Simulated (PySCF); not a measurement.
# NMR shielding calculation, with input and output: C2H7Ga

System: C2H7Ga.
Method: GIAO PBE0/pcSseg-2 NMR shielding, non-relativistic, gas phase (PySCF 2.14.0).

The geometry comes from this level: PBE0-D3(BJ)/def2-SVPD. Figures and captions count atoms from 1; the log counts them from 0 in places.

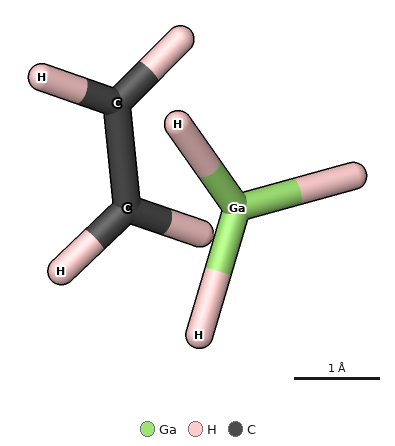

**Figure 1.** The structure as given in the input (stick view, seen at a tilt). Sticks mark near contacts.

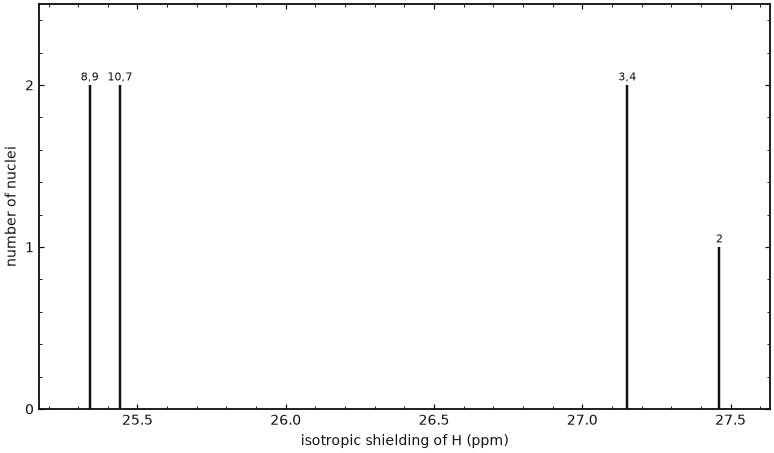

**Figure 2.** Isotropic shieldings of the hydrogen nuclei in this fixed geometry, labelled by atom number; shielding grows to the right, so chemical shift grows to the left. The least shielded is H8 (25.3 ppm), the most shielded H2 (27.5 ppm).

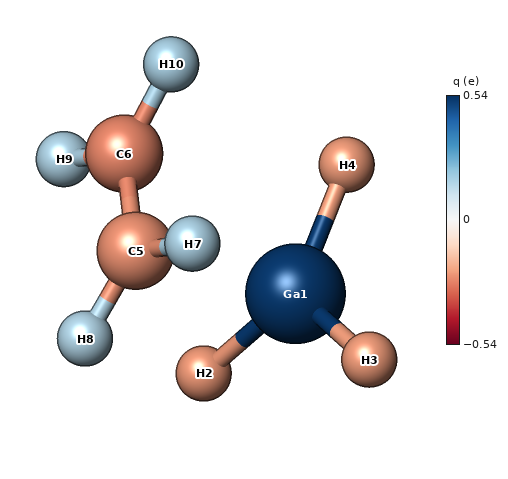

**Figure 3.** ESP-fitted charges, as the colour of each atom (ball-and-stick view, seen at a tilt; atoms are numbered from 1 in the order of the input). By element: Ga +0.52, H −0.23 to +0.17 and C −0.26 to −0.24 e.

The input and output of the run follow.

Input
```
{"job": {"kind": "nmr", "xc": "PBE0", "basis": "pcSseg-2"}, "charge": 0, "multiplicity": 1, "parts": [{"atoms": "0-3", "charge": 0, "multiplicity": 1}, {"atoms": "4-9", "charge": 0, "multiplicity": 1}]}
Ga     0.409822    -0.228324     0.944380
H     -0.894961     0.620170     1.164435
H      0.294324    -1.680855     0.349139
H      1.806659     0.491100     0.866857
C      0.257199    -1.490396     3.177230
C      1.010509    -0.406641     3.436958
H      0.711351    -2.460928     2.970684
H     -0.833708    -1.448027     3.212330
H      0.556478     0.553674     3.691739
H      2.100357    -0.461063     3.450163
```

The first line tells a small driver script what to run in PySCF; the rest is the geometry in Å.

Launch command:
```bash
OMP_NUM_THREADS=1 python <driver script> task.json out
```

What the program printed
```
coarse grid: 35080 points
cycle   1  E = -2004.8652209834  dE = -6.404e-01  |g| = 1.083e+00  |ddm| = 1.987e+00
cycle   2  E = -2004.8067605037  dE =  5.846e-02  |g| = 1.414e+00  |ddm| = 5.798e-01
cycle   3  E = -2004.9293171739  dE = -1.226e-01  |g| = 9.967e-02  |ddm| = 3.629e-01
cycle   4  E = -2004.9300284166  dE = -7.112e-04  |g| = 1.785e-02  |ddm| = 4.012e-02
cycle   5  E = -2004.9300965789  dE = -6.816e-05  |g| = 4.159e-03  |ddm| = 1.288e-02
cycle   6  E = -2004.9301016108  dE = -5.032e-06  |g| = 6.666e-04  |ddm| = 3.497e-03
final grid: 73312 points
cycle   7  E = -2004.9300923572  dE = -1.200e-07  |g| = 6.995e-04  |ddm| = 2.691e-03
cycle   8  E = -2004.9300923196  dE =  3.752e-08  |g| = 9.340e-04  |ddm| = 9.888e-04
cycle   9  E = -2004.9300924914  dE = -1.717e-07  |g| = 1.266e-04  |ddm| = 4.687e-04
cycle  10  E = -2004.9300924933  dE = -1.947e-09  |g| = 2.378e-05  |ddm| = 6.104e-05
cycle  11  E = -2004.9300924934  dE = -8.731e-11  |g| = 3.645e-06  |ddm| = 1.483e-05
converged SCF energy = -2004.9300924934

GIAO shielding tensors (ppm)
atom      isotropic    diamagn.    paramagn.     s11        s22        s33       span
  0 Ga    1572.191    2644.572   -1072.381   1476.474   1559.195   1680.904    204.430
  1 H       27.463      32.645      -5.182     20.724     23.445     38.218     17.494
  2 H       27.149      32.674      -5.525     20.955     23.845     36.647     15.692
  3 H       27.155      32.505      -5.351     20.949     23.850     36.665     15.716
  4 C       56.277     251.908    -195.631    -60.260     56.483    172.607    232.867
  5 C       56.315     251.795    -195.480    -60.211     56.560    172.595    232.805
  6 H       25.441      29.122      -3.681     21.436     25.700     29.187      7.750
  7 H       25.337      30.577      -5.240     21.474     24.894     29.642      8.169
  8 H       25.341      30.131      -4.790     21.478     24.897     29.648      8.170
  9 H       25.441      28.727      -3.286     21.449     25.694     29.179      7.730

== part 1 alone, relaxed ==
coarse grid: 14832 points
cycle   1  E = -1926.3421080658  dE = -7.205e-01  |g| = 1.078e+00  |ddm| = 1.312e+00
cycle   2  E = -1926.2808855905  dE =  6.122e-02  |g| = 1.427e+00  |ddm| = 5.736e-01
cycle   3  E = -1926.4010581232  dE = -1.202e-01  |g| = 8.186e-02  |ddm| = 3.561e-01
cycle   4  E = -1926.4014558879  dE = -3.978e-04  |g| = 3.668e-03  |ddm| = 2.054e-02
cycle   5  E = -1926.4014589495  dE = -3.062e-06  |g| = 1.627e-03  |ddm| = 4.599e-03
final grid: 29408 points
cycle   6  E = -1926.4014619846  dE =  2.178e-07  |g| = 2.846e-03  |ddm| = 1.849e-03
cycle   7  E = -1926.4014612350  dE =  7.496e-07  |g| = 4.633e-03  |ddm| = 1.913e-03
cycle   8  E = -1926.4014625394  dE = -1.304e-06  |g| = 1.054e-04  |ddm| = 1.047e-03
cycle   9  E = -1926.4014625411  dE = -1.689e-09  |g| = 7.061e-07  |ddm| = 7.580e-05
cycle  10  E = -1926.4014625411  dE =  5.912e-12  |g| = 7.404e-08  |ddm| = 1.228e-06
converged SCF energy = -1926.4014625411

GIAO shielding tensors (ppm)
atom      isotropic    diamagn.    paramagn.     s11        s22        s33       span
  0 Ga    1152.822    2637.072   -1484.251    966.250    966.273   1525.942    559.692
  1 H       24.943      27.497      -2.555     19.890     22.170     32.768     12.878
  2 H       24.942      27.497      -2.555     19.890     22.170     32.768     12.878
  3 H       24.942      27.497      -2.555     19.890     22.170     32.768     12.878

== part 2 alone, relaxed ==
coarse grid: 4656 points
cycle   1  E = -78.4915889372  dE = -1.285e-02  |g| = 2.746e-01  |ddm| = 1.468e+00
cycle   2  E = -78.4901030376  dE =  1.486e-03  |g| = 2.863e-01  |ddm| = 3.509e-01
cycle   3  E = -78.5119766676  dE = -2.187e-02  |g| = 5.463e-03  |ddm| = 1.784e-01
cycle   4  E = -78.5119859584  dE = -9.291e-06  |g| = 5.684e-04  |ddm| = 6.253e-03
final grid: 43904 points
cycle   5  E = -78.5133054619  dE = -3.575e-05  |g| = 4.719e-03  |ddm| = 1.657e-02
cycle   6  E = -78.5133050217  dE =  4.402e-07  |g| = 4.917e-03  |ddm| = 5.852e-03
cycle   7  E = -78.5133113547  dE = -6.333e-06  |g| = 8.637e-05  |ddm| = 3.029e-03
cycle   8  E = -78.5133113560  dE = -1.355e-09  |g| = 2.309e-05  |ddm| = 8.031e-05
cycle   9  E = -78.5133113561  dE = -9.979e-11  |g| = 1.586e-06  |ddm| = 1.594e-05
converged SCF energy = -78.5133113561

GIAO shielding tensors (ppm)
atom      isotropic    diamagn.    paramagn.     s11        s22        s33       span
  0 C       49.246     252.443    -203.197    -79.111     59.114    167.735    246.846
  1 C       49.246     252.444    -203.198    -79.111     59.115    167.735    246.846
  2 H       25.493      30.636      -5.143     22.569     25.413     28.497      5.928
  3 H       25.493      30.637      -5.144     22.569     25.414     28.496      5.927
  4 H       25.493      30.639      -5.146     22.569     25.413     28.496      5.928
  5 H       25.493      30.638      -5.145     22.569     25.414     28.496      5.927
```

Summary

```json
{"quantity": "outcome", "value": "converged"}
{"quantity": "total energy", "value": "−2004.930092 hartree"}
{"quantity": "HOMO", "value": "−8.01 eV"}
{"quantity": "LUMO", "value": "−1.09 eV"}
{"quantity": "dipole moment", "value": "2.49 D"}
{"quantity": "isotropic shielding, Ga", "value": "1572.2 ppm"}
{"quantity": "isotropic shielding, H", "value": "25.3 to 27.5 ppm"}
{"quantity": "isotropic shielding, C", "value": "56.3 ppm"}
{"quantity": "hardware", "value": "1 CPU thread, shared host"}
{"quantity": "wall time", "value": "32 s"}
{"quantity": "peak memory", "value": "0.82 GiB"}
```

Spin–orbit coupling is left out, which matters for the heavy atoms.

Hardware: one thread of Arm Neoverse V1. The machine was shared with other jobs.
